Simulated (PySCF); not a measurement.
# Run report: HF2 (charge −1), NMR shielding calculation

- system: HF2, charge −1
- method: GIAO PBE/pcSseg-2 NMR shielding, non-relativistic, gas phase (PySCF 2.14.0)

The geometry comes from this level: PBE0-D3(BJ)/def2-SVP. Figures and captions count atoms from 1; the log counts them from 0 in places.

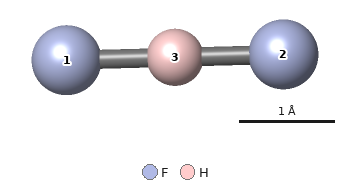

Fig. 1: The structure as given in the input (ball-and-stick view, seen at an oblique angle; atoms are numbered from 1 in the order of the input). Bond lengths as drawn: F–H 1.14 Å.

Input
```
{"job": {"kind": "nmr", "xc": "PBE", "basis": "pcSseg-2", "pop": false}, "charge": -1, "multiplicity": 1}
F      0.000000     0.000000    -1.143874
F     -0.000000    -0.000000     1.143887
H     -0.000000    -0.000000    -0.000013
```

The first line tells a small driver script what to run in PySCF; the rest is the geometry in Å.

Log
```
coarse grid: 2792 points
cycle   1  E = -200.1190062385  dE = -7.499e-02  |g| = 9.452e-01  |ddm| = 7.484e-01
cycle   2  E = -199.7180326706  dE =  4.010e-01  |g| = 1.917e+00  |ddm| = 1.211e+00
cycle   3  E = -200.2625838018  dE = -5.446e-01  |g| = 2.985e-02  |ddm| = 7.808e-01
cycle   4  E = -200.2626741733  dE = -9.037e-05  |g| = 1.079e-02  |ddm| = 1.448e-02
cycle   5  E = -200.2626912844  dE = -1.711e-05  |g| = 2.023e-03  |ddm| = 5.814e-03
cycle   6  E = -200.2626919075  dE = -6.232e-07  |g| = 1.124e-04  |ddm| = 8.187e-04
final grid: 28584 points
cycle   7  E = -200.2645407450  dE = -8.941e-05  |g| = 5.624e-03  |ddm| = 1.777e-02
cycle   8  E = -200.2645343487  dE =  6.396e-06  |g| = 8.838e-03  |ddm| = 5.050e-03
cycle   9  E = -200.2645449220  dE = -1.057e-05  |g| = 8.541e-04  |ddm| = 3.407e-03
cycle  10  E = -200.2645450046  dE = -8.257e-08  |g| = 1.287e-04  |ddm| = 3.367e-04
cycle  11  E = -200.2645450051  dE = -5.140e-10  |g| = 1.157e-04  |ddm| = 8.318e-05
cycle  12  E = -200.2645450070  dE = -1.880e-09  |g| = 1.182e-05  |ddm| = 4.333e-05
cycle  13  E = -200.2645450070  dE = -2.427e-11  |g| = 1.093e-06  |ddm| = 7.698e-06
```

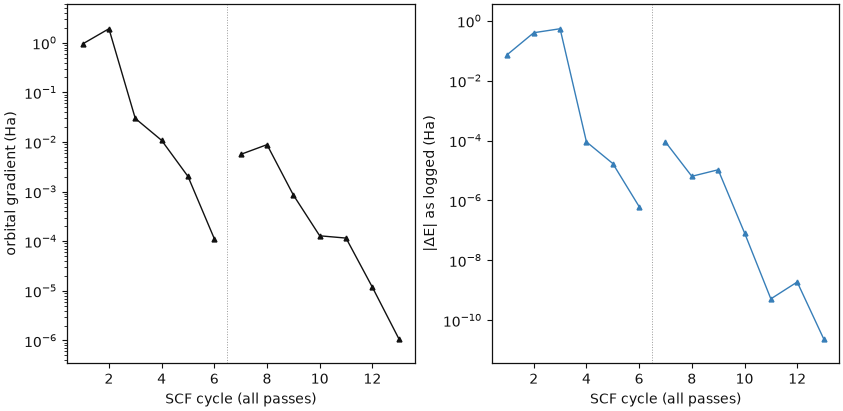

Fig. 2: Convergence of the self-consistent field: orbital gradient and size of the energy change against the SCF cycle. The dotted line marks the change from a coarse to the final integration grid. The first 6 cycles use a coarse grid, the final grid takes over at cycle 7, and the field converges after 13 cycles in all.

```
converged SCF energy = -200.2645450070

GIAO shielding tensors (ppm)
atom      isotropic    diamagn.    paramagn.     s11        s22        s33       span
  0 F      395.432     476.951     -81.519    351.021    351.021    484.255    133.234
  1 F      395.435     476.952     -81.517    351.025    351.025    484.255    133.229
  2 H       14.149      17.815      -3.666     -4.117     -4.117     50.680     54.797
```

Summary

| quantity | value |
| --- | --- |
| outcome | converged |
| total energy | −200.264545 hartree |
| HOMO | −0.50 eV |
| LUMO | 7.34 eV |
| isotropic shielding, F | 395.4 ppm |
| isotropic shielding, H | 14.1 ppm |
| hardware | 2 threads of Arm Neoverse V2, 24 GiB of memory available, shared host |
| wall time | 0.9 s (CPU time 1.4 s) |
| peak memory | 0.31 GiB |
